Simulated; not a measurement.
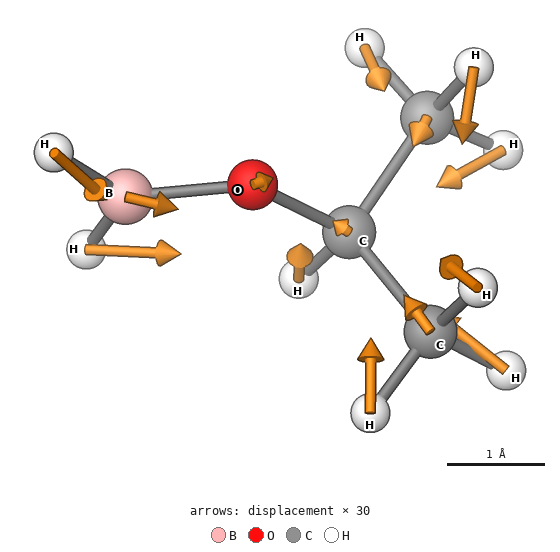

A relaxation of C3H9BO. The starting structure is drawn; orange arrows show the displacements, magnified 30 times. The two geometries are superimposed by the best rigid fit.

A ball-and-stick model, seen at a tilt.

The start comes from PBE-D4/def2-SVP.

Method: RKS PBE0-D4/def2-TZVP.

The input:
```yaml
crystal:
  periodic: [false, false, false]
  atoms:
    - {symbol: B, position_ang: [-1.363944, 1.695671, 0.618306]}
    - {symbol: O, position_ang: [-0.180236, 1.113431, 0.340371]}
    - {symbol: C, position_ang: [-0.062477, -0.269401, -0.058909]}
    - {symbol: C, position_ang: [0.518806, -0.310177, -1.467699]}
    - {symbol: C, position_ang: [0.804335, -0.988818, 0.968277]}
    - {symbol: H, position_ang: [-2.405019, 1.055227, 0.541537]}
    - {symbol: H, position_ang: [-1.330112, 2.868863, 0.942138]}
    - {symbol: H, position_ang: [-1.084491, -0.714272, -0.063302]}
    - {symbol: H, position_ang: [0.634042, -1.357698, -1.810626]}
    - {symbol: H, position_ang: [-0.141272, 0.219054, -2.183027]}
    - {symbol: H, position_ang: [1.514830, 0.176998, -1.489253]}
    - {symbol: H, position_ang: [1.811389, -0.526836, 1.016859]}
    - {symbol: H, position_ang: [0.922050, -2.056803, 0.696983]}
    - {symbol: H, position_ang: [0.349299, -0.934437, 1.976946]}
basis:
  gaussian: {orbitals: def2-TZVP}
hamiltonian: {xc: pbe0, dispersion: d4}
relax: {f_tol: 0.005, max_steps: 150}
```

Which element moves most?

Hydrogen: up to 0.036 Å, against 0.019 Å for boron.

What happened in the run?

The largest moves after the best rigid fit, 0.036 Å, are those of H6 and H7. By element the largest moves are H 0.036 Å, B 0.019 Å, C 0.017 Å, O 0.009 Å. Some distances before and after: B1–H6 1.225 → 1.204 Å, C3–H8 1.115 → 1.097 Å, C4–H10 1.108 → 1.092 Å, O2–C3 1.444 → 1.430 Å. After 5 geometry steps the energy has fallen by 1.23 kcal/mol. The largest force component goes from 0.51 to 0.0023 eV/Å. The run took roughly 70 core-seconds on a shared host.
